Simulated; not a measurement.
**Run report: BH4O2, molecular dynamics (part 1 of 3)**

The run: molecular dynamics of BH4O2, multiplicity 2. Method and program: UKS PBE-D4/def2-SVP.

It belongs to a series of runs on one base structure; here: dynamics from the highest image of the converged band.

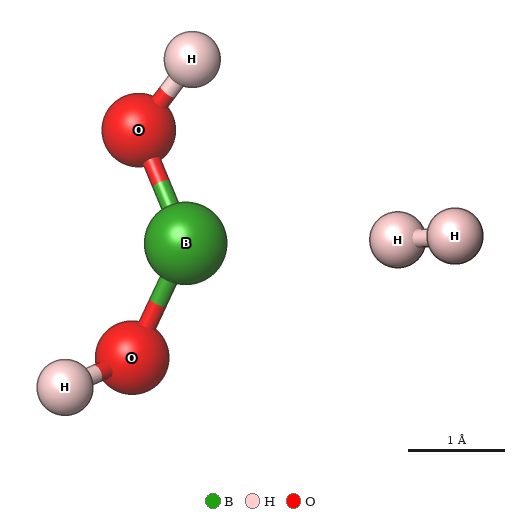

Fig. 1: The input geometry (ball-and-stick view, seen at a tilt). Bond lengths as drawn: B–O 1.36 Å, H–H 0.77 Å and H–O 0.97 Å.

### Key numbers

- outcome: finished
- mean temperature over the second half: 130 K
- trajectory: 200 steps, 100 fs
- ensemble: nve
- temperature in the input: 100.0 K
- time step: 0.5 fs
- potential energy (last step): −4825.8515 eV
- mean-field energy (last step): −4825.7934 eV
- ⟨S²⟩ (last step): 0.752
- largest force (length of the vector) (last step): 0.898 eV/Å
- hardware: 1 thread of Arm Neoverse V2, 24 GiB of memory available, shared host
- wall time: 5.3 min
- peak memory: 0.11 GiB

### Notes

So short a trajectory is not equilibrated.

### The input
```yaml
crystal:
  periodic: [false, false, false]
  atoms:
    - { symbol: B, position_ang: [0.023762, -0.165912, -0.456645] }
    - { symbol: H, position_ang: [-0.067951, 0.062948, 2.330287] }
    - { symbol: O, position_ang: [1.222951, -0.024436, -1.083085] }
    - { symbol: H, position_ang: [1.742876, -0.838057, -1.203425] }
    - { symbol: O, position_ang: [-1.12943, -0.454527, -1.114814] }
    - { symbol: H, position_ang: [-1.886723, -0.474099, -0.501582] }
    - { symbol: H, position_ang: [-0.115384, 0.095483, 3.102865] }
magnetization:
  spin_polarized: true
  initial_magnetization: 1
basis:
  gaussian: { orbitals: def2-SVP }
hamiltonian:
  xc: pbe
  dispersion: d4
md:
  timestep: 0.5
  n_steps: 200
  ensemble: nve
  temperature: 100.0
  initial_velocities: maxwell_boltzmann
  seed: 9211
```

Command:
```bash
dft run input.yaml --threads 1 --pin off --max-ram 2048MiB --backend cpu --events-out ev --progress --plain --runs-dir out
```

### Log
```
Engine: dft, aarch64-unknown-linux-gnu
Functional definition: PBE
  parameter kappa = 0.804
  parameter beta = 0.06672455060314922
  exchange = pbe_x(kappa = kappa, mu = beta*pi^2/3)
  correlation = pbe_c(beta = beta)
672 factors; their error is unknown
mean field evaluation 1: about -4818.2178 eV, gradient 4.7e1 eV
mean field evaluation 2: about -4790.2490 eV, gradient 9.6e1 eV
mean field evaluation 4: about -4825.7865 eV, gradient 3.2e0 eV
mean field evaluation 8: about -4825.8223 eV, gradient 5.5e-2 eV
mean field -4825.82234353 eV, -177.3457000647 hartree, gradient 3.5e-5 eV, S^2 0.752370; 0 other end points of the search recorded, 0 dependent functions left out
the calculation of the forces begins
reference -4825.82237534 eV, -177.3457012339 hartree; 13, 12 occupied and 49, 50 virtual orbitals, 672 factors
md step     0: t =     0.00 fs  T =   100.0 K  F+E_penalty+E_count = -4825.88439821 eV  E_kin = 0.064630 eV  conserved = -4825.81976822 eV  (27 SCF iters)
these checks for a lower state are left out or cut short: starts, cluster_reference, orbital_swaps, neighbouring_geometries, increment
672 factors; their error is unknown
mean field evaluation 16: about -4825.8377 eV, gradient 3.3e-1 eV
mean field -4825.82028505 eV, -177.3456244172 hartree, gradient 7.8e-5 eV, S^2 0.752373; 0 other end points of the search recorded, 0 dependent functions left out
the calculation of the forces begins
reference -4825.82031688 eV, -177.3456255868 hartree; 13, 12 occupied and 49, 50 virtual orbitals, 672 factors
md step     1: t =     0.50 fs  T =    97.0 K  F+E_penalty+E_count = -4825.88236199 eV  E_kin = 0.062662 eV  conserved = -4825.81970012 eV  (28 SCF iters)
[... from here on the SCF iterations and repeated set-up lines of each step are left out, up to the last step ...]
md step     2: t =     1.00 fs  T =    89.3 K  F+E_penalty+E_count = -4825.87725878 eV  E_kin = 0.057716 eV  conserved = -4825.81954318 eV  (27 SCF iters)
md step     3: t =     1.50 fs  T =    80.7 K  F+E_penalty+E_count = -4825.87151212 eV  E_kin = 0.052131 eV  conserved = -4825.81938073 eV  (25 SCF iters)
md step     4: t =     2.00 fs  T =    74.8 K  F+E_penalty+E_count = -4825.86765138 eV  E_kin = 0.048362 eV  conserved = -4825.81928908 eV  (25 SCF iters)
md step     5: t =     2.50 fs  T =    74.0 K  F+E_penalty+E_count = -4825.86710953 eV  E_kin = 0.047801 eV  conserved = -4825.81930815 eV  (25 SCF iters)
md step     6: t =     3.00 fs  T =    77.6 K  F+E_penalty+E_count = -4825.86958838 eV  E_kin = 0.050160 eV  conserved = -4825.81942870 eV  (26 SCF iters)
md step     7: t =     3.50 fs  T =    83.0 K  F+E_penalty+E_count = -4825.87320888 eV  E_kin = 0.053615 eV  conserved = -4825.81959421 eV  (28 SCF iters)
md step     8: t =     4.00 fs  T =    86.2 K  F+E_penalty+E_count = -4825.87540993 eV  E_kin = 0.055690 eV  conserved = -4825.81971963 eV  (28 SCF iters)
md step     9: t =     4.50 fs  T =    84.4 K  F+E_penalty+E_count = -4825.87427775 eV  E_kin = 0.054548 eV  conserved = -4825.81972928 eV  (28 SCF iters)
md step    10: t =     5.00 fs  T =    77.5 K  F+E_penalty+E_count = -4825.86969973 eV  E_kin = 0.050096 eV  conserved = -4825.81960401 eV  (28 SCF iters)
md step    11: t =     5.50 fs  T =    68.4 K  F+E_penalty+E_count = -4825.86362206 eV  E_kin = 0.044213 eV  conserved = -4825.81940898 eV  (27 SCF iters)
md step    12: t =     6.00 fs  T =    61.5 K  F+E_penalty+E_count = -4825.85902658 eV  E_kin = 0.039761 eV  conserved = -4825.81926591 eV  (25 SCF iters)
md step    13: t =     6.50 fs  T =    60.1 K  F+E_penalty+E_count = -4825.85809192 eV  E_kin = 0.038825 eV  conserved = -4825.81926734 eV  (25 SCF iters)
md step    14: t =     7.00 fs  T =    64.1 K  F+E_penalty+E_count = -4825.86080677 eV  E_kin = 0.041402 eV  conserved = -4825.81940494 eV  (24 SCF iters)
md step    15: t =     7.50 fs  T =    70.4 K  F+E_penalty+E_count = -4825.86508421 eV  E_kin = 0.045503 eV  conserved = -4825.81958156 eV  (25 SCF iters)
md step    16: t =     8.00 fs  T =    75.1 K  F+E_penalty+E_count = -4825.86820235 eV  E_kin = 0.048510 eV  conserved = -4825.81969272 eV  (28 SCF iters)
md step    17: t =     8.50 fs  T =    75.4 K  F+E_penalty+E_count = -4825.86840511 eV  E_kin = 0.048714 eV  conserved = -4825.81969106 eV  (28 SCF iters)
md step    18: t =     9.00 fs  T =    71.3 K  F+E_penalty+E_count = -4825.86567130 eV  E_kin = 0.046077 eV  conserved = -4825.81959476 eV  (28 SCF iters)
md step    19: t =     9.50 fs  T =    65.0 K  F+E_penalty+E_count = -4825.86147156 eV  E_kin = 0.042012 eV  conserved = -4825.81945996 eV  (28 SCF iters)
md step    20: t =    10.00 fs  T =    59.6 K  F+E_penalty+E_count = -4825.85790112 eV  E_kin = 0.038550 eV  conserved = -4825.81935074 eV  (28 SCF iters)
md step    21: t =    10.50 fs  T =    57.8 K  F+E_penalty+E_count = -4825.85666123 eV  E_kin = 0.037343 eV  conserved = -4825.81931827 eV  (25 SCF iters)
md step    22: t =    11.00 fs  T =    60.1 K  F+E_penalty+E_count = -4825.85824755 eV  E_kin = 0.038864 eV  conserved = -4825.81938366 eV  (25 SCF iters)
md step    23: t =    11.50 fs  T =    65.2 K  F+E_penalty+E_count = -4825.86163628 eV  E_kin = 0.042114 eV  conserved = -4825.81952228 eV  (26 SCF iters)
md step    24: t =    12.00 fs  T =    69.7 K  F+E_penalty+E_count = -4825.86469673 eV  E_kin = 0.045033 eV  conserved = -4825.81966332 eV  (28 SCF iters)
md step    25: t =    12.50 fs  T =    70.5 K  F+E_penalty+E_count = -4825.86529987 eV  E_kin = 0.045579 eV  conserved = -4825.81972083 eV  (28 SCF iters)
md step    26: t =    13.00 fs  T =    66.5 K  F+E_penalty+E_count = -4825.86262092 eV  E_kin = 0.042971 eV  conserved = -4825.81965001 eV  (28 SCF iters)
md step    27: t =    13.50 fs  T =    59.2 K  F+E_penalty+E_count = -4825.85778403 eV  E_kin = 0.038293 eV  conserved = -4825.81949090 eV  (28 SCF iters)
md step    28: t =    14.00 fs  T =    52.4 K  F+E_penalty+E_count = -4825.85322465 eV  E_kin = 0.033873 eV  conserved = -4825.81935187 eV  (25 SCF iters)
md step    29: t =    14.50 fs  T =    49.1 K  F+E_penalty+E_count = -4825.85106250 eV  E_kin = 0.031737 eV  conserved = -4825.81932549 eV  (25 SCF iters)
md step    30: t =    15.00 fs  T =    50.0 K  F+E_penalty+E_count = -4825.85171942 eV  E_kin = 0.032306 eV  conserved = -4825.81941338 eV  (24 SCF iters)
md step    31: t =    15.50 fs  T =    53.1 K  F+E_penalty+E_count = -4825.85387609 eV  E_kin = 0.034340 eV  conserved = -4825.81953562 eV  (25 SCF iters)
md step    32: t =    16.00 fs  T =    55.8 K  F+E_penalty+E_count = -4825.85564077 eV  E_kin = 0.036032 eV  conserved = -4825.81960855 eV  (25 SCF iters)
md step    33: t =    16.50 fs  T =    56.1 K  F+E_penalty+E_count = -4825.85582772 eV  E_kin = 0.036226 eV  conserved = -4825.81960159 eV  (24 SCF iters)
md step    34: t =    17.00 fs  T =    54.1 K  F+E_penalty+E_count = -4825.85447310 eV  E_kin = 0.034937 eV  conserved = -4825.81953642 eV  (26 SCF iters)
md step    35: t =    17.50 fs  T =    51.2 K  F+E_penalty+E_count = -4825.85254658 eV  E_kin = 0.033092 eV  conserved = -4825.81945479 eV  (28 SCF iters)
md step    36: t =    18.00 fs  T =    49.4 K  F+E_penalty+E_count = -4825.85131161 eV  E_kin = 0.031918 eV  conserved = -4825.81939346 eV  (28 SCF iters)
md step    37: t =    18.50 fs  T =    50.1 K  F+E_penalty+E_count = -4825.85172960 eV  E_kin = 0.032353 eV  conserved = -4825.81937685 eV  (26 SCF iters)
md step    38: t =    19.00 fs  T =    53.6 K  F+E_penalty+E_count = -4825.85405709 eV  E_kin = 0.034642 eV  conserved = -4825.81941542 eV  (25 SCF iters)
md step    39: t =    19.50 fs  T =    59.1 K  F+E_penalty+E_count = -4825.85768982 eV  E_kin = 0.038192 eV  conserved = -4825.81949785 eV  (26 SCF iters)
md step    40: t =    20.00 fs  T =    64.7 K  F+E_penalty+E_count = -4825.86137048 eV  E_kin = 0.041787 eV  conserved = -4825.81958338 eV  (26 SCF iters)
md step    41: t =    20.50 fs  T =    68.4 K  F+E_penalty+E_count = -4825.86383702 eV  E_kin = 0.044221 eV  conserved = -4825.81961568 eV  (28 SCF iters)
md step    42: t =    21.00 fs  T =    69.8 K  F+E_penalty+E_count = -4825.86466647 eV  E_kin = 0.045102 eV  conserved = -4825.81956422 eV  (28 SCF iters)
md step    43: t =    21.50 fs  T =    70.0 K  F+E_penalty+E_count = -4825.86469249 eV  E_kin = 0.045230 eV  conserved = -4825.81946283 eV  (28 SCF iters)
md step    44: t =    22.00 fs  T =    71.3 K  F+E_penalty+E_count = -4825.86546118 eV  E_kin = 0.046065 eV  conserved = -4825.81939596 eV  (28 SCF iters)
md step    45: t =    22.50 fs  T =    75.1 K  F+E_penalty+E_count = -4825.86797841 eV  E_kin = 0.048555 eV  conserved = -4825.81942335 eV  (28 SCF iters)
md step    46: t =    23.00 fs  T =    80.9 K  F+E_penalty+E_count = -4825.87183560 eV  E_kin = 0.052315 eV  conserved = -4825.81952108 eV  (27 SCF iters)
md step    47: t =    23.50 fs  T =    86.6 K  F+E_penalty+E_count = -4825.87555974 eV  E_kin = 0.055954 eV  conserved = -4825.81960592 eV  (27 SCF iters)
md step    48: t =    24.00 fs  T =    90.1 K  F+E_penalty+E_count = -4825.87783593 eV  E_kin = 0.058221 eV  conserved = -4825.81961474 eV  (28 SCF iters)
md step    49: t =    24.50 fs  T =    91.2 K  F+E_penalty+E_count = -4825.87847257 eV  E_kin = 0.058924 eV  conserved = -4825.81954892 eV  (28 SCF iters)
md step    50: t =    25.00 fs  T =    91.2 K  F+E_penalty+E_count = -4825.87842141 eV  E_kin = 0.058964 eV  conserved = -4825.81945739 eV  (27 SCF iters)
md step    51: t =    25.50 fs  T =    92.3 K  F+E_penalty+E_count = -4825.87906028 eV  E_kin = 0.059667 eV  conserved = -4825.81939322 eV  (28 SCF iters)
md step    52: t =    26.00 fs  T =    95.9 K  F+E_penalty+E_count = -4825.88137531 eV  E_kin = 0.061991 eV  conserved = -4825.81938401 eV  (28 SCF iters)
md step    53: t =    26.50 fs  T =   102.2 K  F+E_penalty+E_count = -4825.88550857 eV  E_kin = 0.066081 eV  conserved = -4825.81942767 eV  (28 SCF iters)
md step    54: t =    27.00 fs  T =   110.3 K  F+E_penalty+E_count = -4825.89077095 eV  E_kin = 0.071270 eV  conserved = -4825.81950138 eV  (28 SCF iters)
md step    55: t =    27.50 fs  T =   118.3 K  F+E_penalty+E_count = -4825.89600385 eV  E_kin = 0.076434 eV  conserved = -4825.81956989 eV  (28 SCF iters)
md step    56: t =    28.00 fs  T =   124.6 K  F+E_penalty+E_count = -4825.90015113 eV  E_kin = 0.080558 eV  conserved = -4825.81959356 eV  (28 SCF iters)
md step    57: t =    28.50 fs  T =   128.9 K  F+E_penalty+E_count = -4825.90288559 eV  E_kin = 0.083340 eV  conserved = -4825.81954560 eV  (27 SCF iters)
md step    58: t =    29.00 fs  T =   132.4 K  F+E_penalty+E_count = -4825.90500162 eV  E_kin = 0.085563 eV  conserved = -4825.81943869 eV  (28 SCF iters)
md step    59: t =    29.50 fs  T =   137.5 K  F+E_penalty+E_count = -4825.90817900 eV  E_kin = 0.088841 eV  conserved = -4825.81933759 eV  (27 SCF iters)
md step    60: t =    30.00 fs  T =   146.5 K  F+E_penalty+E_count = -4825.91397558 eV  E_kin = 0.094651 eV  conserved = -4825.81932494 eV  (28 SCF iters)
md step    61: t =    30.50 fs  T =   159.6 K  F+E_penalty+E_count = -4825.92260375 eV  E_kin = 0.103176 eV  conserved = -4825.81942766 eV  (28 SCF iters)
md step    62: t =    31.00 fs  T =   174.8 K  F+E_penalty+E_count = -4825.93254844 eV  E_kin = 0.112967 eV  conserved = -4825.81958184 eV  (28 SCF iters)
md step    63: t =    31.50 fs  T =   188.5 K  F+E_penalty+E_count = -4825.94152380 eV  E_kin = 0.121842 eV  conserved = -4825.81968138 eV  (28 SCF iters)
md step    64: t =    32.00 fs  T =   198.6 K  F+E_penalty+E_count = -4825.94805032 eV  E_kin = 0.128386 eV  conserved = -4825.81966441 eV  (29 SCF iters)
md step    65: t =    32.50 fs  T =   205.6 K  F+E_penalty+E_count = -4825.95240567 eV  E_kin = 0.132856 eV  conserved = -4825.81954959 eV  (29 SCF iters)
md step    66: t =    33.00 fs  T =   211.9 K  F+E_penalty+E_count = -4825.95637001 eV  E_kin = 0.136961 eV  conserved = -4825.81940919 eV  (28 SCF iters)
md step    67: t =    33.50 fs  T =   221.0 K  F+E_penalty+E_count = -4825.96213129 eV  E_kin = 0.142813 eV  conserved = -4825.81931822 eV  (27 SCF iters)
md step    68: t =    34.00 fs  T =   234.9 K  F+E_penalty+E_count = -4825.97111201 eV  E_kin = 0.151793 eV  conserved = -4825.81931867 eV  (28 SCF iters)
md step    69: t =    34.50 fs  T =   253.6 K  F+E_penalty+E_count = -4825.98328906 eV  E_kin = 0.163880 eV  conserved = -4825.81940908 eV  (27 SCF iters)
md step    70: t =    35.00 fs  T =   274.9 K  F+E_penalty+E_count = -4825.99720281 eV  E_kin = 0.177653 eV  conserved = -4825.81955001 eV  (26 SCF iters)
md step    71: t =    35.50 fs  T =   295.4 K  F+E_penalty+E_count = -4826.01058745 eV  E_kin = 0.190911 eV  conserved = -4825.81967628 eV  (26 SCF iters)
md step    72: t =    36.00 fs  T =   312.1 K  F+E_penalty+E_count = -4826.02141269 eV  E_kin = 0.201694 eV  conserved = -4825.81971916 eV  (26 SCF iters)
md step    73: t =    36.50 fs  T =   323.9 K  F+E_penalty+E_count = -4826.02896124 eV  E_kin = 0.209320 eV  conserved = -4825.81964161 eV  (27 SCF iters, 3 dispersion substeps)
md step    74: t =    37.00 fs  T =   332.5 K  F+E_penalty+E_count = -4826.03437744 eV  E_kin = 0.214901 eV  conserved = -4825.81947654 eV  (27 SCF iters, 3 dispersion substeps)
md step    75: t =    37.50 fs  T =   341.7 K  F+E_penalty+E_count = -4826.04015266 eV  E_kin = 0.220826 eV  conserved = -4825.81932633 eV  (27 SCF iters, 3 dispersion substeps)
md step    76: t =    38.00 fs  T =   354.7 K  F+E_penalty+E_count = -4826.04857118 eV  E_kin = 0.229268 eV  conserved = -4825.81930294 eV  (27 SCF iters, 3 dispersion substeps)
md step    77: t =    38.50 fs  T =   372.3 K  F+E_penalty+E_count = -4826.06005608 eV  E_kin = 0.240621 eV  conserved = -4825.81943536 eV  (26 SCF iters, 3 dispersion substeps)
md step    78: t =    39.00 fs  T =   391.6 K  F+E_penalty+E_count = -4826.07274538 eV  E_kin = 0.253106 eV  conserved = -4825.81963946 eV  (27 SCF iters, 3 dispersion substeps)
md step    79: t =    39.50 fs  T =   408.4 K  F+E_penalty+E_count = -4826.08373342 eV  E_kin = 0.263948 eV  conserved = -4825.81978502 eV  (27 SCF iters, 3 dispersion substeps)
md step    80: t =    40.00 fs  T =   419.6 K  F+E_penalty+E_count = -4826.09100277 eV  E_kin = 0.271209 eV  conserved = -4825.81979352 eV  (27 SCF iters, 3 dispersion substeps)
md step    81: t =    40.50 fs  T =   425.4 K  F+E_penalty+E_count = -4826.09462150 eV  E_kin = 0.274945 eV  conserved = -4825.81967638 eV  (27 SCF iters, 3 dispersion substeps)
md step    82: t =    41.00 fs  T =   428.7 K  F+E_penalty+E_count = -4826.09658572 eV  E_kin = 0.277078 eV  conserved = -4825.81950737 eV  (27 SCF iters, 3 dispersion substeps)
md step    83: t =    41.50 fs  T =   433.7 K  F+E_penalty+E_count = -4826.09967965 eV  E_kin = 0.280307 eV  conserved = -4825.81937260 eV  (25 SCF iters, 3 dispersion substeps)
md step    84: t =    42.00 fs  T =   443.7 K  F+E_penalty+E_count = -4826.10611667 eV  E_kin = 0.286784 eV  conserved = -4825.81933310 eV  (28 SCF iters, 3 dispersion substeps)
md step    85: t =    42.50 fs  T =   459.8 K  F+E_penalty+E_count = -4826.11656636 eV  E_kin = 0.297159 eV  conserved = -4825.81940705 eV  (25 SCF iters, 3 dispersion substeps)
md step    86: t =    43.00 fs  T =   480.1 K  F+E_penalty+E_count = -4826.12986235 eV  E_kin = 0.310297 eV  conserved = -4825.81956516 eV  (26 SCF iters, 3 dispersion substeps)
md step    87: t =    43.50 fs  T =   500.9 K  F+E_penalty+E_count = -4826.14346610 eV  E_kin = 0.323729 eV  conserved = -4825.81973695 eV  (26 SCF iters, 3 dispersion substeps)
md step    88: t =    44.00 fs  T =   517.9 K  F+E_penalty+E_count = -4826.15458204 eV  E_kin = 0.334748 eV  conserved = -4825.81983427 eV  (26 SCF iters, 3 dispersion substeps)
md step    89: t =    44.50 fs  T =   528.8 K  F+E_penalty+E_count = -4826.16153634 eV  E_kin = 0.341740 eV  conserved = -4825.81979623 eV  (26 SCF iters, 3 dispersion substeps)
md step    90: t =    45.00 fs  T =   533.9 K  F+E_penalty+E_count = -4826.16470766 eV  E_kin = 0.345069 eV  conserved = -4825.81963864 eV  (27 SCF iters, 3 dispersion substeps)
```
